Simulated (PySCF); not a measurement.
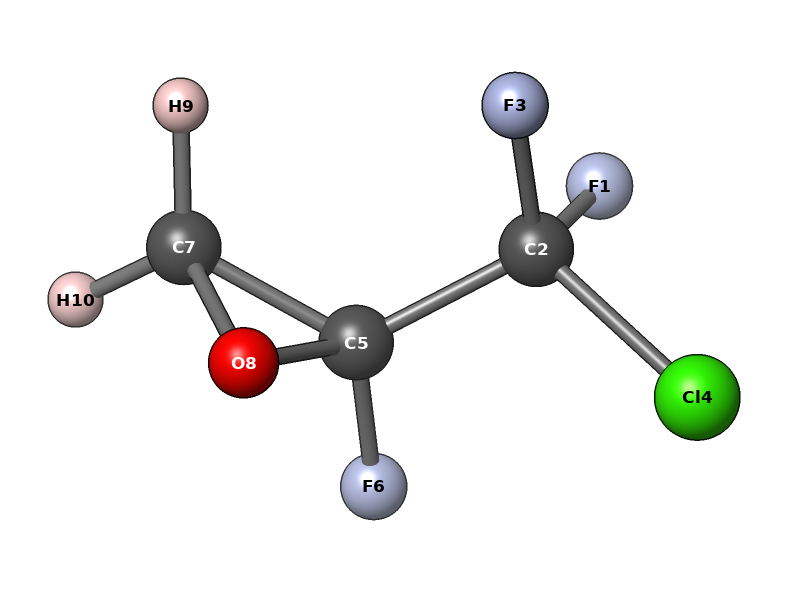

The geometry was computed by an optimisation with GFN2-xTB. No frequency run is at hand to confirm it as a minimum. Properties computed with B3LYP/pcJ-1 indirect spin-spin coupling, non-relativistic, gas phase (PySCF 2.14.0). Isotopes: 13C, 19F, 1H, 17O.

Give the spin–spin coupling constants of these pairs, with the number of bonds between them: F1/C2, C2/F3, C5/F6, C2/F6, F3/C5, F6/O8, F6/C7, F1/C7, F1/O8, F1/F6, F3/F6, F3/C7, F6/H9, F6/H10.

```tsv
pair	bonds apart	J (Hz)
F1, C2	1	−370.5
C2, F3	1	−363.6
C5, F6	1	−340.1
C2, F6	2	45.7
F3, C5	2	37.3
F6, O8	2	−29.0
F6, C7	2	17.2
F1, C7	3	−1.2
F1, O8	3	1.5
F1, F6	3	−9.2
F3, F6	3	−1.1
F3, C7	3	2.9
F6, H9	3	−3.4
F6, H10	3	−4.9
```

Density functionals are unreliable for couplings to fluorine, so those rows may be far off.

The B3LYP/pcJ-1 indirect spin-spin coupling run behind this (10 atoms in its input) needed 85 s of wall time on one thread of Arm Neoverse N1, with a peak memory of 0.95 GiB. The host was shared with other jobs.
